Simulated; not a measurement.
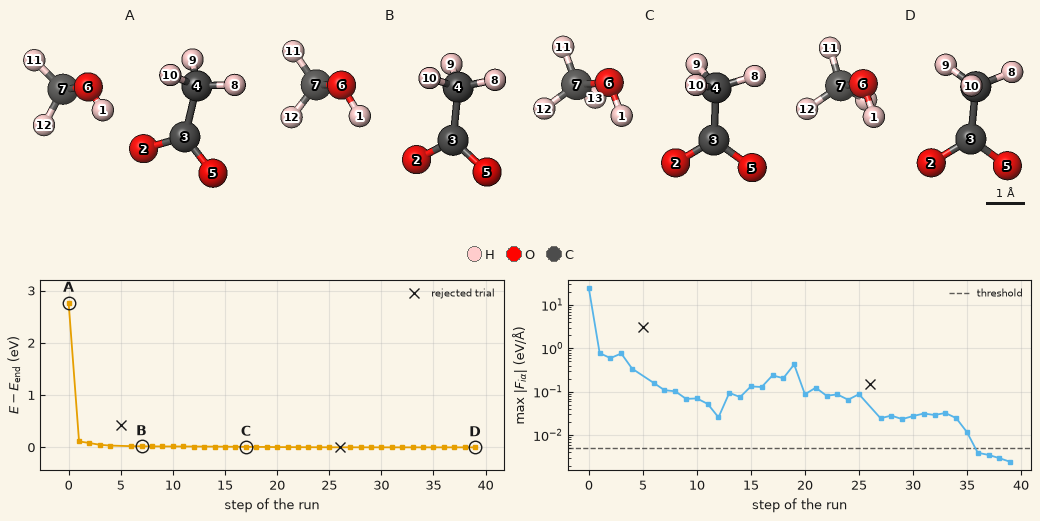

Frames of a relaxation of C₃H₇O₃ (multiplicity 2) (started from a transition state, displaced along its imaginary mode), marked on the history of the run. The picture is a ball-and-stick view, seen at a tilt.

Computed with UKS PBE0-D4/def2-TZVP.

Input file:
```yaml
crystal:
  periodic: [false, false, false]
  atoms:
    - {symbol: H, position_ang: [0.135924, -0.277671, -0.844713]}
    - {symbol: O, position_ang: [1.171754, 0.527177, -0.103871]}
    - {symbol: C, position_ang: [1.265252, 0.320033, 1.152484]}
    - {symbol: C, position_ang: [0.289524, -0.482330, 1.927601]}
    - {symbol: O, position_ang: [2.274095, 0.857073, 1.633193]}
    - {symbol: O, position_ang: [-0.495562, -0.591948, -1.064065]}
    - {symbol: C, position_ang: [-1.069363, 0.263973, -2.040982]}
    - {symbol: H, position_ang: [0.562542, -0.475944, 2.984654]}
    - {symbol: H, position_ang: [-0.717368, -0.079342, 1.784935]}
    - {symbol: H, position_ang: [0.282346, -1.506089, 1.545429]}
    - {symbol: H, position_ang: [-1.870410, -0.274801, -2.563561]}
    - {symbol: H, position_ang: [-0.324118, 0.545271, -2.793433]}
    - {symbol: H, position_ang: [-1.504617, 1.174698, -1.617771]}
basis:
  gaussian: {orbitals: def2-TZVP}
magnetization: {spin_polarized: true, initial_magnetization: 1}
hamiltonian: {xc: pbe0, dispersion: d4}
relax: {f_tol: 0.005, max_steps: 200}
```

Command:
```bash
dft run in.yaml --threads 2 --pin off --events-out ev --progress --plain --max-ram 31744MiB --backend cuda --devices 0, --max-vram 18GiB
```

> What happens along the run?

The energy falls by 2.765 eV in 37 accepted moves (39 points after the start). Largest force component: 24 eV/Å at the start, 0.0024 eV/Å at the end. The line search rejected the trial steps at points 5, 26 of the run, counted from 0. The largest move after the best rigid fit is that of H9, 0.88 Å. Largest moves by element: H 0.88 Å, O 0.74 Å, C 0.21 Å. Near-neighbour distances that change, for instance: H1–O6 0.739 → 0.964 Å, O2–C3 1.277 → 1.243 Å, C3–O5 1.240 → 1.263 Å, O6–C7 1.420 → 1.409 Å. Among the angles between lasting bonds that change: O2–C3–C4 123.7° → 125.7°. From step 0 to 7: O2 moves most (0.47 Å), energy −2.745 eV. From step 7 to 17: H9 moves most (0.49 Å), energy −0.010 eV. From step 17 to 39: H atoms move most (0.43 Å), energy −0.010 eV.

Time and hardware: the PBE0-D4/def2-TZVP run behind this (13 atoms in its input) took 59 s (wall time) on one NVIDIA H100 GPU, with 2 threads of AMD EPYC 7R13. The host and GPU were shared with other jobs. The program was a development build.
